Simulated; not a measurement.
# How well the gap of Sb (honeycomb multilayer) can be computed, part 2 of 2

Wanted: the gap of Sb (honeycomb multilayer) by functionals, hybrids and G0W0, carried to the basis limit, with what remains uncertain.

Density functionals, hybrids, G0W0, plane waves, PAW. Known limits of the many-body steps: not at the basis limit; coarse mesh for a sheet; no spin-orbit coupling.

So far. Step 4 (HSE06): The gap stands +0.42 eV against PBE. Step 5 (G0W0, 3×3×1 mesh, 346 empty bands, screening to 36 eV …): The gap on the mesh goes from 0.75 eV to 0.50 eV, a correction of −0.26 eV. Between the two edge states, bare exchange in place of the xc potential would open the gap by 3.52 eV, and correlation takes back 3.77 eV. The start differs from the 0.66 eV found before because this mesh misses an edge.

In doubt: masses and optical values from hybrid runs of this build are listed as unsure (step 7), which bears on the screening that GW takes from such a start.

### 6. G0W0, 3×3×1 mesh, 841 empty bands, screening to 65 eV, PAW set soft_1 files

Level of this step: G0W0 on PBE, plane waves, PAW; PAW set soft_1.

Bands and screening cutoff are moved together, since each hides the error of the other.

Input file input.yaml:

```yaml
crystal:
  lattice:
    - [4.0788633379, 0.0, 0.0]
    - [-2.0394316689, 3.5323992692, 0.0]
    - [0.0, 0.0, 49.1]
  atoms:
    - { symbol: Sb, position: [0.3333333333, 0.6666666667, 0.4016049254] }
    - { symbol: Sb, position: [0.6666666667, 0.3333333333, 0.3681037913] }
    - { symbol: Sb, position: [0.6666666667, 0.3333333333, 0.5167586587] }
    - { symbol: Sb, position: [0.3333333333, 0.6666666667, 0.4832413413] }
    - { symbol: Sb, position: [0.3333333333, 0.6666666667, 0.6318962087] }
    - { symbol: Sb, position: [0.6666666667, 0.3333333333, 0.5983950746] }
  periodic: [true, true, false]
kpoints:
  mp_grid: { grid: [3, 3, 1] }
hamiltonian:
  xc: pbe
  pseudopotentials: { kind: paw, paw: { folder: soft_1 } }
scf:
  occupations: { method: fixed }
  convergence: { dr2_threshold: 1.0e-10 }
gw:
  n_empty_bands: 841
  ecut_chi: 65.0
  qp_bands: [v2, c2]
  qp_kpoints: band_edges
  screening: { model: contour_deformation }
```

The run is started by

```console
$ dft run input.yaml --threads 4 --pin off --max-ram 17510MiB --backend cpu --events-out ev --progress --plain --runs-dir out
```

Numbers of over 12 decimals in the logs are rounded to 6 here.

What it wrote:

```text
[...]
Crystal: 6 atoms, lattice volume = 707.441 Å³
Basis set: ecut = 420 eV, 13773 PW (Γ)
Bands: 54, of which v1, the nominal top of the filled ones, is band 45 counted from 1 (44 counted from 0)
Symmetry: 12 space group operations
[...]
k-points: 3 of 9
[...]
SCF iter  12: F=-38905.752658 eV  HF=-38905.752658 eV  |F-HF|=2.04e-10  |Δ(HF+E_count)|=  1.16e-10  Δρ=3.00e-8  dr2=5.72e-12  ethr=1.00e-12  ⟨swp⟩=16.3  Hψ=813  notcnv=0
SCF 1 converged in 12 iterations: F = -38905.752658 eV  dr2 = 5.72e-12
[...]
G₀W₀ screening: q 1/3
[... further progress lines ...]
[...]
SCF converged after 12 iterations
Free energy (F): -38905.752658 eV
[...]
Internal energy: -38905.752658 eV  (E = F + TS)
E sigma→0 (E₀):  -38905.752658 eV
Fermi energy:    -4.511340 eV
[...]
--- Band table (eV) ---
  k-point 0: bands = [... 41 lower, -4.5585, -4.5294, -4.5294, -4.5113, -3.1121, -2.7476, -2.5374, -1.8825, ... 5 higher]
  k-point 1: bands = [... 41 lower, -5.8760, -5.8472, -5.5439, -5.1053, -3.7577, -3.3390, -2.8951, -1.9541, ... 5 higher]
  k-point 2: bands = [... 41 lower, -6.5062, -6.5062, -6.1407, -6.1407, -3.5721, -3.2358, -2.9020, -1.7098, ... 5 higher]
[...]
bands read: the sum over 886 bands ends inside a degenerate multiplet in 1 slot, whose members it reads at an even weight; the widest, k=0: bands 886 to 887 (counted from 1) at 1/2 each
[...]
0    44     -4.5294   -15.3719     1.3067   -13.8614  0.7218    -4.7342    -4.7331  root
     0    45     -4.5113   -12.3005     0.4274   -11.9414  0.7319    -4.4432    -4.4430  root
     0    46     -3.1121    -9.0329    -3.7286   -12.8242  0.7352    -3.0493    -3.0495  root
     0    47     -2.7476    -8.8376    -4.0019   -13.1126  0.7230    -2.4724    -2.4745  root
     1    44     -5.5439   -13.8022     1.2925   -12.2768  0.7082    -5.7793    -5.7768  root
     1    45     -5.1053   -13.8013     0.9377   -12.7804  0.7189    -5.1887    -5.1885  root
     1    46     -3.7577    -7.3105    -3.2375   -10.4668  0.7401    -3.8388    -3.8390  root
     1    47     -3.3390    -7.3962    -3.4197   -10.8433  0.7283    -3.3115    -3.3116  root
     2    44     -6.1407   -14.2305     1.5007   -12.5479  0.7029    -6.3238    -6.3227  root
     2    45     -6.1407   -14.2305     1.5007   -12.5479  0.7029    -6.3238    -6.3227  root
     2    46     -3.5721    -6.5318    -3.2517    -9.7124  0.7353    -3.6430    -3.6432  root
     2    47     -3.2358    -6.7512    -3.3578   -10.1026  0.7213    -3.2421    -3.2421  root
```

It took 3.9 min on 4 threads of Arm Neoverse V1, shared host; peak memory 6.6 GiB.

Numbers from this step:

```yaml
bands_summed: 886
plane_waves_in_the_screening_matrix: 875
q_points_in_the_mesh: 9
g0w0_gap_on_the_mesh: 0.6040 eV
k_of_the_valence_top: 0, 0, 0
k_of_the_conduction_bottom: 0, 0.3333, 0
starting_gap_on_the_mesh: 0.7536 eV
z_at_the_valence_top: 0.7319
z_at_the_conduction_bottom: 0.7401
least_direct_g0w0_gap_on_the_computed_points: 1.349 eV
```

Against the run with 3×3×1 mesh, 346 empty bands, screening to 36 eV, PAW set soft_1 files, the gap moves by +0.11 eV.

Limits: finite bands, cutoff and mesh; coarse mesh for a sheet; no spin-orbit coupling. v1 is the top filled band, c1 the lowest empty one. The levels before and after the correction (eV, zero at the valence-band top of each column):

|  | conduction bottom | valence top |
| --- | --- | --- |
| Kohn-Sham | 0.75 | 0.00 |
| G0W0 | 0.60 | 0.00 |

|  | level | occupation | energy (eV) |
| --- | --- | --- | --- |
| Kohn-Sham | Γ v2 | 2 | -0.018 |
| Kohn-Sham | Γ v1 | 2 | 0.000 |
| Kohn-Sham | Γ c1 | 0 | 1.399 |
| Kohn-Sham | Γ c2 | 0 | 1.764 |
| Kohn-Sham | (0 0.333 0) v2 | 2 | -1.033 |
| Kohn-Sham | (0 0.333 0) v1 | 2 | -0.594 |
| Kohn-Sham | (0 0.333 0) c1 | 0 | 0.754 |
| Kohn-Sham | (0 0.333 0) c2 | 0 | 1.172 |
| G0W0 | Γ v2 | 2 | -0.290 |
| G0W0 | Γ v1 | 2 | 0.000 |
| G0W0 | Γ c1 | 0 | 1.394 |
| G0W0 | Γ c2 | 0 | 1.969 |
| G0W0 | (0 0.333 0) v2 | 2 | -1.334 |
| G0W0 | (0 0.333 0) v1 | 2 | -0.745 |
| G0W0 | (0 0.333 0) c1 | 0 | 0.604 |
| G0W0 | (0 0.333 0) c2 | 0 | 1.131 |

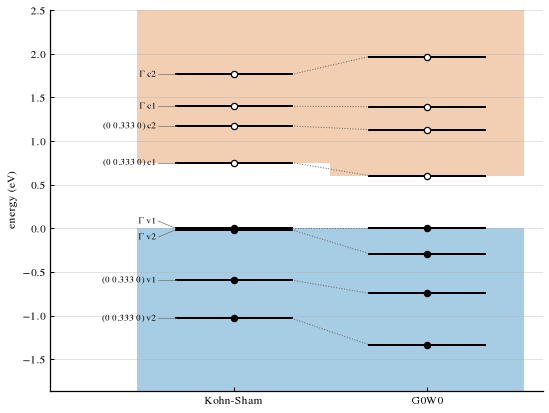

Levels before and after the correction. Shaded: valence and conduction bands. Filled marks are occupied levels, open marks empty ones.

How the two edges are built up, in eV (the quasiparticle level is the starting level plus Σx plus Σc less Vxc):

```csv
run,edge,start,Σx,Σc,Vxc,Z,QP
391 bands,valence top,-4.51,-12.30,0.72,-11.94,0.74,-4.16
391 bands,conduction bottom,-3.76,-7.31,-3.06,-10.47,0.74,-3.66
886 bands,valence top,-4.51,-12.30,0.43,-11.94,0.73,-4.44
886 bands,conduction bottom,-3.76,-7.31,-3.24,-10.47,0.74,-3.84
```

### 7. G0W0@HSE06, 3×3×1 mesh, 391 empty bands, screening to 39 eV, PAW set soft_1 files

The same correction from a different start measures what one shot leaves open. Bands and cutoff are not those of the step before, so part of the change comes from them.

This step: G0W0 on HSE06, plane waves, PAW; PAW set soft_1.

input.yaml, as its differences from that of step 6:

```diff
@@ -16,3 +16,3 @@
 hamiltonian:
-  xc: pbe
+  xc: hse06
   pseudopotentials: { kind: paw, paw: { folder: soft_1 } }
@@ -20,6 +20,5 @@
   occupations: { method: fixed }
-  convergence: { dr2_threshold: 1.0e-10 }
 gw:
-  n_empty_bands: 841
-  ecut_chi: 65.0
+  n_empty_bands: 391
+  ecut_chi: 39
   qp_bands: [v2, c2]
```

What it wrote:

```text
[...]
Crystal: 6 atoms, lattice volume = 707.441 Å³
Basis set: ecut = 420 eV, 13773 PW (Γ)
Bands: 54, of which v1, the nominal top of the filled ones, is band 45 counted from 1 (44 counted from 0)
Symmetry: 12 space group operations
[...]
k-points: 3 of 9
[...]
SCF iter   7: F=-38905.753678 eV  HF=-38905.753702 eV  |F-HF|=2.46e-5  |Δ(HF+E_count)|=   9.53e-5  Δρ=6.41e-5  dr2=3.05e-5  ethr=3.57e-7  ⟨swp⟩=3.3  Hψ=389  notcnv=0
[...]
1    46     -3.6468    -7.0598    -2.9993   -10.1256  0.7705    -3.5802    -3.5803  root
     1    47     -3.2001    -7.1694    -3.1317   -10.4655  0.7617    -3.0351    -3.0357  root
     2    44     -6.6501   -14.2654     1.6190   -12.9747  0.7418    -6.3217    -6.3218  root
     2    45     -6.6501   -14.2654     1.6190   -12.9747  0.7418    -6.3217    -6.3218  root
     2    46     -3.4853    -6.3149    -3.0147    -9.3841  0.7667    -3.4308    -3.4309  root
     2    47     -3.1217    -6.5357    -3.0850    -9.7382  0.7580    -3.0038    -3.0041  root
[key lines of the parts left out:]
Free energy (F): -38931.293360 eV
Fermi energy:    -4.787606 eV
```

It took 9 min on 4 threads; peak memory 6.1 GiB; 34 min of CPU time.

Numbers from this step:

- bands summed: 436
- plane waves in the screening matrix: 375
- G0W0 gap on the mesh: 0.8085 eV
- k of the valence top: 0, 0, 0
- k of the conduction bottom: 0, 0.3333, 0
- starting gap on the mesh: 1.141 eV
- least direct G0W0 gap on the computed points: 1.541 eV

Against the run with 3×3×1 mesh, 841 empty bands, screening to 65 eV, PAW set soft_1 files on PBE, the gap moves by +0.20 eV, while the start moved by +0.39 eV.

### 8. The ladder

Times are wall times on 4 threads of Arm Neoverse V1, shared host, good to a factor of about two. G0W0 rows are gaps on the mesh, lowered by the amount that the mesh misses the start's edges, a rough step that assumes the same correction there.

```
                       level  gap (eV)  least direct gap (eV)     time
                         PBE      0.66                   1.10     11 s
                     PBE+SOC      0.52                   1.06     72 s
                       HSE06      1.08                   1.57  2.8 min
  G0W0@PBE (346 empty bands)      0.41                      -     49 s
  G0W0@PBE (841 empty bands)      0.51                      -  3.9 min
G0W0@HSE06 (391 empty bands)      0.75                      -    9 min
```

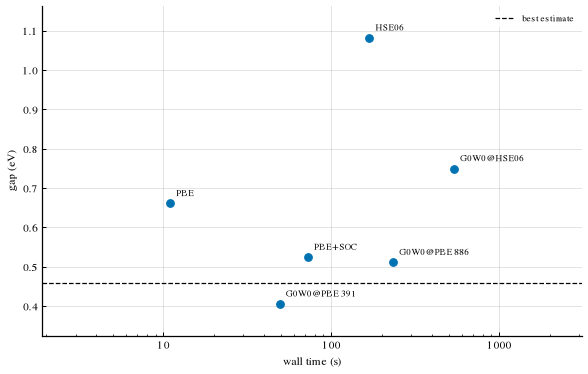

Result against wall time.

### 9. Adding up the best estimate

```
                                                                   term      eV  running total (eV)
                                             G0W0 on the mesh, top rung   0.604               0.604
to the limit, by a line in one over the bands through the two top rungs  +0.084               0.688
                                                band edges off the mesh  −0.092               0.595
                                            spin-orbit change, from PBE  −0.137               0.459
```

### 10. What came out

| Item | Value |
| --- | --- |
| PBE gap | 0.66 eV, indirect |
| HSE06 | 1.08 eV |
| G0W0, top rung on the mesh | 0.60 eV |
| best estimate, G0W0@PBE with spin-orbit change | 0.46 eV |
| GW settings of the top rung | 3×3×1 mesh, 841 empty bands, screening to 65 eV, PAW set soft_1 files |
| known limits | one-shot GW, static lattice; one k mesh, untested; coarse mesh for a sheet |

**Reading.** The best estimate for G0W0@PBE is 0.46 eV, indirect by PBE+SOC, against 0.52 eV at the start (both with spin-orbit coupling). The limit rests on the two highest rungs, unchecked by another pair. The term for edges off the mesh assumes that the correction there equals that on the mesh, which is rough. Among the functionals PBE comes nearest: +0.07 eV from the estimate without its spin-orbit term (0.60 eV). All runs took 18 min, 77 % of it in G0W0. The mesh in the plane is coarse for a sheet; gap and any exciton binding can still move on denser ones.

[Paths, hosts, dates, memory and timing lines, banners, echoed tables and standing remarks are left out of the program output.]

[Logs are printed without paths, hosts, clocks, repeated set-up lines and the standing remarks that a program may print on its own settings, such as how far it seeks lower states.]

[Runs of the session that timed out or met a known fault of the program may be left out.]

[Cells called generated may have been cut or substituted from an entry of the Crystallography Open Database or the Materials Project.]

[Hosts, paths, dates, database ids (printed as entryN), source tags and the programs' standing remarks are cut or masked in the printed files.]
